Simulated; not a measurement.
# GaNF (slab): what the fields show

The calculation's input:

```
crystal:
  lattice:
    - [3.2065728721, 0.0, 0.0]
    - [-1.603286436, 2.7769735663, 0.0]
    - [0.0, 0.0, 17.0]
  atoms:
    - { symbol: Ga, position: [0.3333333333, 0.6666666667, 0.2352941176] }
    - { symbol: "N", position: [0.6666666667, 0.3333333333, 0.2352941176] }
    - { symbol: F, position: [0.5555555556, 0.4444444444, 0.3735294118], spin: 1.0 }
basis:
  ecutwfc: 420
kpoints:
  mp_grid: { grid: [9, 9, 1] }
hamiltonian:
  xc: pbe
  pseudopotentials: { kind: paw, paw: { folder: soft_1 } }
  dispersion: d3bj
scf:
  occupations: { method: gaussian, width: 0.05 }
output:
  forces: true
  eigenvalues: true
  populations: true
  write_density: true
  write_potential: true
  elf: true
  volumetric_format: npy
magnetization:
  spin_polarized: true
efield:
  axis: 3
  dipole_correction: true
  ramp_width: 0.04
```

Command:

```sh
dft run input.yaml --threads 1 --pin off --max-ram 3072MiB --backend cpu --events-out ev --progress --plain --runs-dir out
```

A point of a scan over the structure, not its minimum; not relaxed (largest force 1.8 eV/Å); PAW files of the earlier set (soft_1); spin-polarised.

Theory: DFT PBE+D3(BJ), scalar-relativistic, plane waves, PAW.

In a PAW calculation such maps are meaningful between the atoms, not at the nuclei.

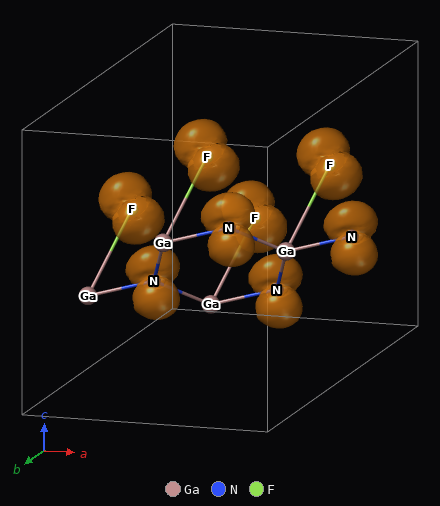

Figure 1. Isosurface of the spin density (up minus down) at +0.04 e/Å³ (orange), seen at an oblique angle. Sticks mark near contacts.

Describe the spin distribution.

Answer. The spin density sits on F: +0.7 μB in one cell of 3 atoms, with smaller moments on other sites: N (up to +0.23 μB): a single local moment. The cell of the calculation (3 atoms) carries 1.0 μB of net spin moment.

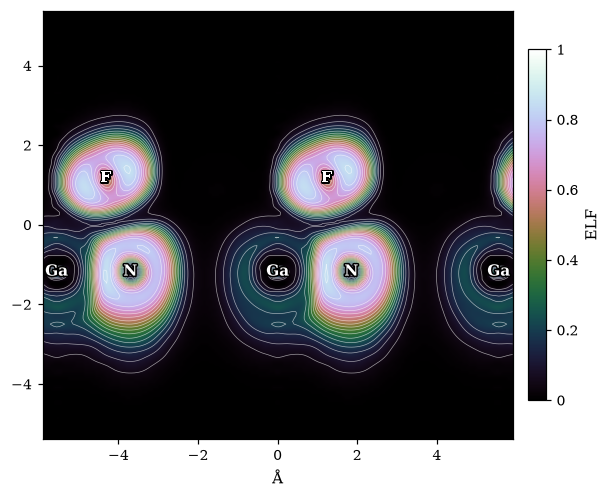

Figure 2. ELF on the (110) plane of the calculation cell, a cut from vacuum to vacuum.

Describe what can be read from this map.

Answer. The section cuts through Ga, N and F sites. Ga–N (1.85 Å): the ELF peaks at about 0.85 in the valence shell of N, 0.6 Å from its nucleus, and is about 0.50 at the midpoint. Ga–F (2.65 Å): the ELF is about 0.10 at the midpoint: no shared electron pair shows on this line. The ELF also peaks beside N and F, away from the bonds: non-bonding electrons, paired or unpaired.

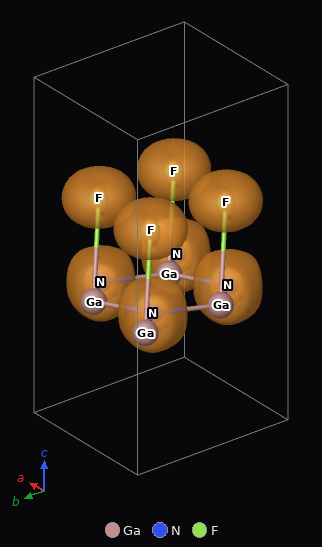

Figure 3. Isosurface of the ELF at 0.7 (orange), seen at an oblique angle. Core shells and regions of very low density are left out. Sticks mark near contacts.

What do the ELF domains correspond to?

Answer. The surface consists of one region wrapped around F (its valence shell) and one region wrapped around N (its valence shell), counted in one cell of 3 atoms. Counts are for one cell; the picture repeats the cell along the surface.

Does the calculation give a band gap?

Answer. It is gapped, with a Kohn–Sham gap of 0.34 eV on the k-point mesh, an upper bound to the gap of this method.

The PBE+D3(BJ) single point behind this (3 atoms in its input) took 27 s (wall time) on one thread of Arm Neoverse V1, with a peak memory of 0.42 GiB. The host was shared with other jobs. The program was a development build.
